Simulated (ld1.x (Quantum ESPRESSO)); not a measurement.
# A TM potential for barium, from input to tests

Task: generate the file, and judge it by its errors in other configurations, its logarithmic derivatives, its ghosts and its cutoff.

Program: ld1.x (Quantum ESPRESSO) 7.5. Reference atom: LDA (PW92), scalar-relativistic, spherical and spin-unpolarised. All values are calculated.

### 1 Starting point

The settings as typed:

```json
{
  "element": "barium (Ba, Z = 56)",
  "type": "norm-conserving Troullier–Martins (Kleinman–Bylander form)",
  "frozen core": "[Xe]",
  "valence charge": "2",
  "reference configuration": "5d0 6s2 6p0",
  "partial waves": "6s (bound): rc 2.95 bohr; 5d (bound, empty): rc 4.20 bohr; 6p (bound, empty): rc 3.85 bohr",
  "local potential": "the p channel",
  "core correction": "a·sin(br)/r model core inside 2.90 bohr"
}
```

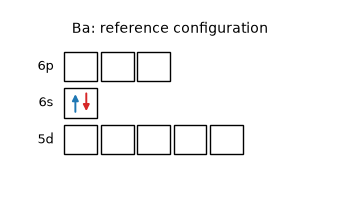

The outer shells as boxes. The arrows follow Hund's rule for the drawing; the calculation itself is spin-unpolarised.

The nodes and maxima of the atom's own shells, from an earlier all-electron run, set the scale for the radii.

All-electron outer shells of the reference configuration (LDA (PW92), scalar-relativistic, ld1.x):

```tsv
shell	level (eV)	outermost node (bohr)	outermost maximum (bohr)
5s	-33.80	0.80	1.47
5p	-18.81	0.86	1.67
6s	-3.35	1.96	4.05
5d	-2.13	1.00	2.52
6p	-1.28	2.36	5.40
```

### 2 Generation

Input file Ba.in:

```
 &input
   title='Ba', zed=56., rel=1, dft='PW', iswitch=3,
   config='[Xe] 5d0 6s2 6p0',
   nld=3, rlderiv=4.55, eminld=-2.0, emaxld=5.0, deld=0.02
 /
 &inputp
   pseudotype=2, tm=.true., lloc=1,
   nlcc=.true., rcore=2.90,
   file_pseudopw='Ba.UPF', file_wfcaegen='ae.wfc', file_wfcncgen='nc.wfc', file_beta='beta', file_chi='chi'
 /
3
6S  1  0   2.00   0.00  2.95  2.95  0.0
5D  3  2   0.00   0.00  4.20  4.20  0.0
6P  2  1   0.00   0.00  3.85  3.85  0.0
 &test
   configts(1)='5d0 6s2 6p0'
 /
```

Command:

```bash
$ ld1.x < Ba.in > Ba.out
```

What the program wrote to Ba.out (without the banner and most projector matrices):

```text
     Program LD1 v.7.5
     --------------------------- All-electron run ----------------------------

     Ba
     scalar relativistic calculation

     atomic number is 56.00
     dft =PW   lsd =0 sic =0 latt =0  beta=0.20 tr2=1.0E-14
     Exchange-correlation= PW
                           (   1   4   0   0   0   0   0)
     mesh =1251 r(mesh) =  99.44933 a.u. xmin = -7.00 dx = 0.01250
     1 Ry =  13.60569312 eV, c = 137.03599908

     n l     nl                  e(Ry)          e(Ha)          e(eV)
     1 0     1S 1( 2.00)     -2735.6823     -1367.8412    -37220.8539
     2 0     2S 1( 2.00)      -432.4792      -216.2396     -5884.1792
     2 1     2P 1( 6.00)      -388.0109      -194.0055     -5279.1573
     3 0     3S 1( 2.00)       -91.2544       -45.6272     -1241.5790
     3 1     3P 1( 6.00)       -76.9970       -38.4985     -1047.5976
     4 0     4S 1( 2.00)       -17.8791        -8.9395      -243.2569
     4 1     4P 1( 6.00)       -13.2752        -6.6376      -180.6183
     3 2     3D 1(10.00)       -56.2332       -28.1166      -765.0914
     5 0     5S 1( 2.00)        -2.4846        -1.2423       -33.8049
     5 1     5P 1( 6.00)        -1.3822        -0.6911       -18.8051
     4 2     4D 1(10.00)        -6.5894        -3.2947       -89.6537
     5 2     5D 1( 0.00)        -0.1568        -0.0784        -2.1335
     6 0     6S 1( 2.00)        -0.2460        -0.1230        -3.3475
     6 1     6P 1( 0.00)        -0.0941        -0.0470        -1.2797

     final scf error:  4.1E-15 reached in  27 iterations

     Etot =  -16258.621398 Ry,   -8129.310699 Ha, -221209.813345 eV

     Ekin =   17160.008898 Ry,    8580.004449 Ha,  233473.815050 eV
     Encl =  -39353.487609 Ry,  -19676.743805 Ha, -535431.475733 eV
     Eh   =    6317.205423 Ry,    3158.602711 Ha,   85949.958378 eV
     Exc  =    -382.348109 Ry,    -191.174055 Ha,   -5202.111040 eV

     normalization and overlap integrals

     s(1S/1S) =  1.000000  <r> =   0.0256  <r2> =    0.0009  r(max) =   0.0164
     s(2S/2S) =  1.000000  <r> =   0.1098  <r2> =    0.0142  r(max) =   0.0930
     s(2P/2P) =  1.000000  <r> =   0.0962  <r2> =    0.0113  r(max) =   0.0742
     s(3S/3S) =  1.000000  <r> =   0.2924  <r2> =    0.0977  r(max) =   0.2657
     s(3P/3P) =  1.000000  <r> =   0.2903  <r2> =    0.0977  r(max) =   0.2624
     s(4S/4S) =  1.000000  <r> =   0.6742  <r2> =    0.5132  r(max) =   0.6217
     s(4P/4P) =  1.000000  <r> =   0.7160  <r2> =    0.5833  r(max) =   0.6535
     s(3D/3D) =  1.000000  <r> =   0.2667  <r2> =    0.0840  r(max) =   0.2148
     s(5S/5S) =  1.000000  <r> =   1.6352  <r2> =    3.0095  r(max) =   1.4728
     s(5P/5P) =  1.000000  <r> =   1.9215  <r2> =    4.1983  r(max) =   1.6689
     s(4D/4D) =  1.000000  <r> =   0.8010  <r2> =    0.7458  r(max) =   0.6957
     s(5D/5D) =  1.000000  <r> =   3.5274  <r2> =   15.1927  r(max) =   2.5210
     s(6S/6S) =  1.000000  <r> =   4.7205  <r2> =   25.2146  r(max) =   4.0538
     s(6P/6P) =  1.000000  <r> =   6.3602  <r2> =   46.0743  r(max) =   5.4040

     ------------------------ End of All-electron run ------------------------

     --------------------- Generating NC pseudopotential ---------------------

      Generating local pot.: lloc=1, matching radius rcloc =   3.8500

      Computing core charge for nlcc:

       r > 2.93 : true rho core
       r < 2.93 : rho core = a sin(br)/r    a=   0.90  b=   0.93

      Integrated core pseudo-charge :   3.54

      Wfc   6S  rcut= 2.929  Using Troullier-Martins method

      Wfc   5D  rcut= 4.156  Using Troullier-Martins method

     ------------------- End of pseudopotential generation -------------------

     [... the all-electron block is printed once more ...]


     Computing logarithmic derivative in   4.56500
     Computing logarithmic derivative in   4.56500
     Computing the partial wave expansion
     R is outside the sphere for l=    0 j= 0.00
       no projector for channel:   1
     R is outside the sphere for l=    2 j= 0.00

     ---------------------- Testing the pseudopotential ----------------------

     Ba
     scalar relativistic calculation

     atomic number is 56.00   valence charge is  2.00
     dft =PW   lsd =0 sic =0 latt =0  beta=0.20 tr2=1.0E-14
     mesh =1251 r(mesh) =  99.44933 xmin = -7.00 dx = 0.01250

     n l     nl             e AE (Ry)        e PS (Ry)    De AE-PS (Ry)
     3 2     5D   1( 0.00)       -0.15681       -0.15681        0.00000
     1 0     6S   1( 2.00)       -0.24604       -0.24604       -0.00000
     2 1     6P   1( 0.00)       -0.09405       -0.09406        0.00000

     eps = 1.5E-16  iter =  3

     Etot =  -16258.621398 Ry,   -8129.310699 Ha, -221209.813345 eV
     Etotps =    -3.012218 Ry,      -1.506109 Ha,     -40.983315 eV

     Ekin =       0.343881 Ry,       0.171941 Ha,       4.678743 eV
     Encl =      -1.494802 Ry,      -0.747401 Ha,     -20.337812 eV
     Ehrt =       0.763506 Ry,       0.381753 Ha,      10.388032 eV
     Ecxc =      -2.454252 Ry,      -1.227126 Ha,     -33.391803 eV
     (Ecc =      -1.849648 Ry,      -0.924824 Ha,     -25.165738 eV)
     Epseu=      -0.170552 Ry,      -0.085276 Ha,      -2.320476 eV

     ---------------------- End of pseudopotential test ----------------------
```

Run time: 2.3 s. Hardware: 1 thread of Neoverse-N1, shared host. This counts the later configuration tests of the new file too.

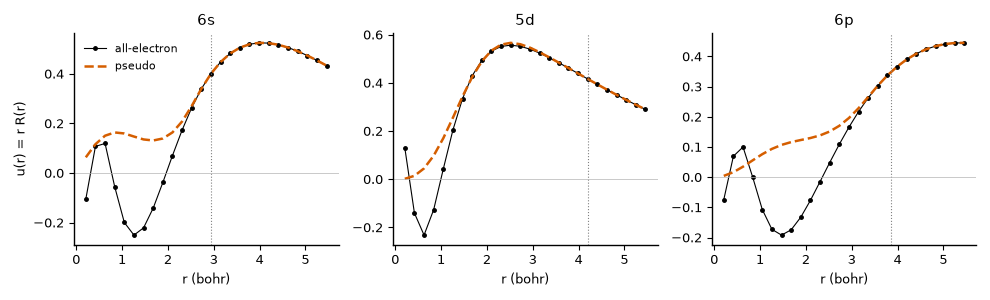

Bound waves of the atom and their pseudo partners (6s, 5d, 6p), with the matching radii dotted. The curves join 26 sampled radii, too few to resolve the innermost nodes.

### 3 Transferability test

Input file Ba.test.in:

```
 &input
   title='Ba', zed=56., rel=1, dft='PW', iswitch=2,
   config='[Xe] 5d0 6s2 6p0'
 /
 &test
   file_pseudo='Ba.UPF', nconf=10,
   configts(1)='5d0 6s2 6p0',
   configts(2)='5d0 6s1 6p0',
   configts(3)='5d0 6s1.5 6p0',
   configts(4)='5d0 6s1 6p1',
   configts(5)='5d0 6s0 6p2',
   configts(6)='5d1 6s1 6p0',
   configts(7)='5d1 6s0 6p0',
   configts(8)='5d0.5 6s1.5 6p0',
   configts(9)='5d0 6s1 6p0', lsdts(9)=1,
   configts(10)='5d0 6s1.5 6p0', lsdts(10)=1
 /
```

Command:

```bash
$ ld1.x < Ba.test.in > Ba.test.out
```

Ba.test.out, the pseudopotential blocks:

```text
     ---------------------- Testing the pseudopotential ----------------------

     Ba
     scalar relativistic calculation

     atomic number is 56.00   valence charge is  2.00
     dft =PW   lsd =0 sic =0 latt =0  beta=0.20 tr2=1.0E-14
     mesh =1251 r(mesh) =  99.44933 xmin = -7.00 dx = 0.01250

     n l     nl             e AE (Ry)        e PS (Ry)    De AE-PS (Ry)
     3 2     5D   1( 0.00)       -0.15681       -0.15681        0.00000
     1 0     6S   1( 2.00)       -0.24604       -0.24604       -0.00000
     2 1     6P   1( 0.00)       -0.09405       -0.09406        0.00000

     eps = 3.9E-17  iter =  3

     Etot =  -16258.621398 Ry,   -8129.310699 Ha, -221209.813345 eV
     Etotps =    -3.012218 Ry,      -1.506109 Ha,     -40.983316 eV

     Ekin =       0.343881 Ry,       0.171941 Ha,       4.678743 eV
     Encl =      -1.494802 Ry,      -0.747401 Ha,     -20.337812 eV
     Ehrt =       0.763506 Ry,       0.381753 Ha,      10.388032 eV
     Ecxc =      -2.454252 Ry,      -1.227126 Ha,     -33.391803 eV
     (Ecc =      -1.849648 Ry,      -0.924824 Ha,     -25.165738 eV)
     Epseu=      -0.170552 Ry,      -0.085276 Ha,      -2.320476 eV

     ---------------------- End of pseudopotential test ----------------------

     ---------------------- Testing the pseudopotential ----------------------

     Ba
     [...]
     n l     nl             e AE (Ry)        e PS (Ry)    De AE-PS (Ry)
     3 2     5D   1( 0.00)       -0.53332       -0.54034        0.00702  !
     1 0     6S   1( 1.00)       -0.57481       -0.57831        0.00350
     2 1     6P   1( 0.00)       -0.37629       -0.38020        0.00391

     eps = 1.3E-16  iter =  7

     Etot =  -16258.214314 Ry,   -8129.107157 Ha, -221204.274680 eV
     Etotps =    -2.603599 Ry,      -1.301800 Ha,     -35.423774 eV
     dEtot_ae =       0.407084 Ry
     dEtot_ps =       0.408619 Ry,   Delta E=      -0.001534 Ry

     [...]
     ---------------------- End of pseudopotential test ----------------------

     ---------------------- Testing the pseudopotential ----------------------

     Ba
     [...]
     n l     nl             e AE (Ry)        e PS (Ry)    De AE-PS (Ry)
     3 2     5D   1( 0.00)       -0.33700       -0.33988        0.00288
     1 0     6S   1( 1.50)       -0.40546       -0.40684        0.00137
     2 1     6P   1( 0.00)       -0.22984       -0.23068        0.00084

     eps = 1.6E-16  iter =  7

     Etot =  -16258.459034 Ry,   -8129.229517 Ha, -221207.604269 eV
     Etotps =    -2.849533 Ry,      -1.424766 Ha,     -38.769870 eV
     dEtot_ae =       0.162364 Ry
     dEtot_ps =       0.162685 Ry,   Delta E=      -0.000321 Ry

     [...]
     ---------------------- End of pseudopotential test ----------------------

     ---------------------- Testing the pseudopotential ----------------------

     Ba
     [...]
     n l     nl             e AE (Ry)        e PS (Ry)    De AE-PS (Ry)
     3 2     5D   1( 0.00)       -0.21874       -0.22170        0.00297
     1 0     6S   1( 1.00)       -0.29108       -0.29181        0.00073
     2 1     6P   1( 1.00)       -0.13078       -0.13068       -0.00010

     eps = 5.4E-15  iter =  7

     Etot =  -16258.465521 Ry,   -8129.232761 Ha, -221207.692532 eV
     Etotps =    -2.855816 Ry,      -1.427908 Ha,     -38.855356 eV
     dEtot_ae =       0.155877 Ry
     dEtot_ps =       0.156402 Ry,   Delta E=      -0.000525 Ry

     [...]
     ---------------------- End of pseudopotential test ----------------------

     ---------------------- Testing the pseudopotential ----------------------

     Ba
     [...]
     n l     nl             e AE (Ry)        e PS (Ry)    De AE-PS (Ry)
     3 2     5D   1( 0.00)       -0.27439       -0.27617        0.00178
     1 0     6S   1( 0.00)       -0.32916       -0.32821       -0.00094
     2 1     6P   1( 2.00)       -0.16005       -0.15902       -0.00103

     eps = 7.1E-15  iter = 15

     Etot =  -16258.300732 Ry,   -8129.150366 Ha, -221205.450460 eV
     Etotps =    -2.690438 Ry,      -1.345219 Ha,     -36.605274 eV
     dEtot_ae =       0.320666 Ry
     dEtot_ps =       0.321780 Ry,   Delta E=      -0.001114 Ry

     [...]
     ---------------------- End of pseudopotential test ----------------------

     ---------------------- Testing the pseudopotential ----------------------

     Ba
     [...]
     n l     nl             e AE (Ry)        e PS (Ry)    De AE-PS (Ry)
     3 2     5D   1( 1.00)       -0.10801       -0.10534       -0.00267
     1 0     6S   1( 1.00)       -0.21590       -0.21456       -0.00134
     2 1     6P   1( 0.00)       -0.07846       -0.07945        0.00099

     eps = 5.8E-15  iter =  9

     Etot =  -16258.522161 Ry,   -8129.261080 Ha, -221208.463154 eV
     Etotps =    -2.912055 Ry,      -1.456028 Ha,     -39.620530 eV
     dEtot_ae =       0.099237 Ry
     dEtot_ps =       0.100163 Ry,   Delta E=      -0.000926 Ry

     [...]
     ---------------------- End of pseudopotential test ----------------------

     ---------------------- Testing the pseudopotential ----------------------

     Ba
     [...]
     n l     nl             e AE (Ry)        e PS (Ry)    De AE-PS (Ry)
     3 2     5D   1( 1.00)       -0.44718       -0.44725        0.00006
     1 0     6S   1( 0.00)       -0.51137       -0.51073       -0.00064
     2 1     6P   1( 0.00)       -0.32414       -0.32534        0.00119

     eps = 6.5E-15  iter =  5

     Etot =  -16258.160709 Ry,   -8129.080354 Ha, -221203.545347 eV
     Etotps =    -2.551897 Ry,      -1.275948 Ha,     -34.720323 eV
     dEtot_ae =       0.460689 Ry
     dEtot_ps =       0.460321 Ry,   Delta E=       0.000368 Ry

     [...]
     ---------------------- End of pseudopotential test ----------------------

     ---------------------- Testing the pseudopotential ----------------------

     Ba
     [...]
     n l     nl             e AE (Ry)        e PS (Ry)    De AE-PS (Ry)
     3 2     5D   1( 0.50)       -0.12977       -0.12797       -0.00180
     1 0     6S   1( 1.50)       -0.22955       -0.22861       -0.00094
     2 1     6P   1( 0.00)       -0.08524       -0.08559        0.00035

     eps = 1.0E-15  iter =  9

     Etot =  -16258.574111 Ry,   -8129.287055 Ha, -221209.169969 eV
     Etotps =    -2.964633 Ry,      -1.482316 Ha,     -40.335880 eV
     dEtot_ae =       0.047287 Ry
     dEtot_ps =       0.047586 Ry,   Delta E=      -0.000298 Ry

     [...]
     ---------------------- End of pseudopotential test ----------------------

     ---------------------- Testing the pseudopotential ----------------------

     Ba
     [...]
     n l     nl             e AE (Ry)        e PS (Ry)    De AE-PS (Ry)
     3 2     5D   1( 0.00)       -0.54495       -0.55255        0.00760  !
     1 0     6S   1( 1.00)       -0.59265       -0.59628        0.00363
     2 1     6P   1( 0.00)       -0.39083       -0.39456        0.00373
     3 2     5D   2( 0.00)       -0.51419       -0.52053        0.00634  !
     1 0     6S   2( 0.00)       -0.54513       -0.54875        0.00362
     2 1     6P   2( 0.00)       -0.34973       -0.35446        0.00473

     eps = 2.2E-15  iter =  7

     Etot =  -16258.225694 Ry,   -8129.112847 Ha, -221204.429512 eV
     Etotps =    -2.615048 Ry,      -1.307524 Ha,     -35.579546 eV
     dEtot_ae =       0.395704 Ry
     dEtot_ps =       0.397170 Ry,   Delta E=      -0.001465 Ry

     [...]
     ---------------------- End of pseudopotential test ----------------------

     ---------------------- Testing the pseudopotential ----------------------

     Ba
     [...]
     n l     nl             e AE (Ry)        e PS (Ry)    De AE-PS (Ry)
     3 2     5D   1( 0.00)       -0.34277       -0.34590        0.00313
     1 0     6S   1( 1.00)       -0.41375       -0.41516        0.00141
     2 1     6P   1( 0.00)       -0.23633       -0.23717        0.00084
     3 2     5D   2( 0.00)       -0.32988       -0.33243        0.00255
     1 0     6S   2( 0.50)       -0.39549       -0.39679        0.00130
     2 1     6P   2( 0.00)       -0.22190       -0.22273        0.00083

     eps = 2.4E-16  iter =  9

     Etot =  -16258.461302 Ry,   -8129.230651 Ha, -221207.635132 eV
     Etotps =    -2.851816 Ry,      -1.425908 Ha,     -38.800937 eV
     dEtot_ae =       0.160096 Ry
     dEtot_ps =       0.160402 Ry,   Delta E=      -0.000306 Ry

     [...]
     ---------------------- End of pseudopotential test ----------------------
```

Energies count from the reference configuration 5d0 6s2 6p0; the error is all-electron less pseudo. Spin-polarised rows fill open shells by Hund's rule and count from the unpolarised reference.

| valence configuration | charge | ΔE all-electron (eV) | error AE − PS (meV) |
| --- | --- | --- | --- |
| 5d0 6s1 6p0 | +1 | 5.539 | -21 |
| 5d0 6s1.5 6p0 | +0.5 | 2.209 | -4.4 |
| 5d0 6s1 6p1 | 0 | 2.121 | -7.1 |
| 5d0 6s0 6p2 | 0 | 4.363 | -15 |
| 5d1 6s1 6p0 | 0 | 1.350 | -13 |
| 5d1 6s0 6p0 | +1 | 6.268 | +5.0 |
| 5d0.5 6s1.5 6p0 | 0 | 0.643 | -4.1 |
| 5d0 6s1 6p0 (spin-polarised) | +1 | 5.384 | -20 |
| 5d0 6s1.5 6p0 (spin-polarised) | +0.5 | 2.178 | -4.2 |

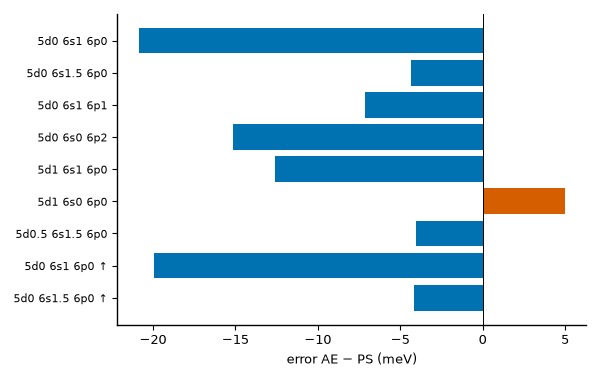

Error of the potential in each test configuration; ↑ marks spin-polarised tests.

### 4 Logarithmic derivatives

Taken from the files of the generation run. The phase is arctan(r·u′/u) with u = r·R, unwrapped, with energies in Ry. A pole is an energy at which the radial function vanishes at the test radius. The pseudo phase is shifted by a multiple of π to meet the all-electron one at the reference energy. Levels narrower than the energy grid can be missing from the poles. The last column is the largest difference on the grid between −1 and +1 Ry.

```tsv
channel	radius (bohr)	reference (Ry)	poles AE	poles PS	window around the reference with phases within 0.05 rad (Ry)	largest difference near zero (rad)
s	4.57	-0.25	0.41, 3.42	0.49, 2.38	below 0.9	0.052
p	4.57	-0.09	-1.36, 0.98, 4.15	0.51, 1.86, 4.77	-1.3 to 0.1	2.171
d	4.57	-0.16	0.04, 2.10	0.05, 2.94	below 0.4	0.837
```

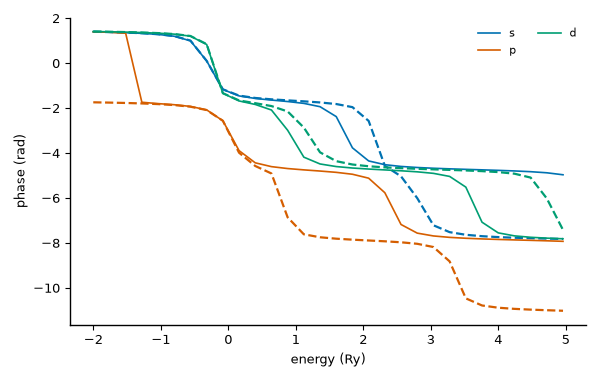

Phases by channel: all-electron solid, pseudo dashed.

### 5 Cutoff and ghost test in a Bessel basis

A separate test, outside the generator: the pseudo-atom's Hamiltonian at the reference potential is diagonalised in spherical Bessel functions j_l(qr) that vanish at 20 bohr, with q² up to the cutoff.

All-electron valence levels (Ry): 6s -0.2460, 5d -0.1568, 6p -0.0940. The lowest levels of each channel (Ry) by cutoff; the last column sums, over occupied levels, occupation times the distance from the level at 400 Ry. A positive value at high cutoff is not a bound level.

```
cutoff (Ry)     s #1     s #2     d #1     p #1    f #1  Σ f·Δε (mRy)
          8  -2.6797  -0.2440  -0.1549  -0.0939  0.0856           4.2
         10  -2.7206  -0.2452  -0.1566  -0.0939  0.0856           1.6
         12  -2.7229  -0.2453  -0.1568  -0.0939  0.0856           1.6
         15  -2.7363  -0.2454  -0.1568  -0.0939  0.0856           1.3
         21  -2.7492  -0.2455  -0.1568  -0.0940  0.0856           1.0
         25  -2.7626  -0.2457  -0.1568  -0.0940  0.0856           0.6
         30  -2.7685  -0.2459  -0.1568  -0.0940  0.0856           0.4
         35  -2.7704  -0.2459  -0.1568  -0.0940  0.0856           0.3
        400  -2.7747  -0.2460  -0.1568  -0.0940  0.0856           0.0
```

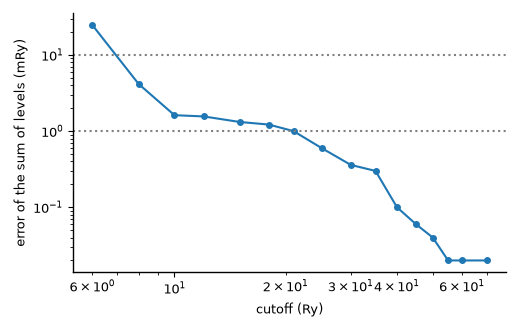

Occupation-weighted error of the valence levels against the cutoff; the dotted lines mark 10 and 1 mRy.

The sum stays within 10 mRy from 8 Ry and within 1 mRy from 25 Ry. The sum leaves out empty levels, which can need more. Ghost test: ghost state, bound below the all-electron valence or empty levels of the same l: s at -37.8 eV.

### 6 Results

| quantity | value |
| --- | --- |
| cutoffs for 10 and 1 mRy, occupied levels | 8 Ry and 25 Ry |
| bound ghosts | s at -37.75 eV |
| largest test error (AE − PS), unpolarised tests | -21 meV, for 5d0 6s1 6p0 |
| largest phase difference near zero energy, channels read | 2.171 rad |

**Reading.** It has a bound ghost (s), a state that the atom doesn't have, and that rules the file out. By total energies transferability is good: the largest error is 21 meV on 5.5 eV, for 5d0 6s1 6p0. Atomic tests can pass in spite of a ghost, since they solve only for the levels asked. It counts as soft on the atom at that tolerance, with 8 Ry needed at the looser tolerance. The tighter tolerance needs 25 Ry, and converged work needs a cutoff nearer that. Near zero energy the largest phase difference among the channels read is 2.17 rad, in the p channel. These are tests on the free atom; a crystal test is still owed.
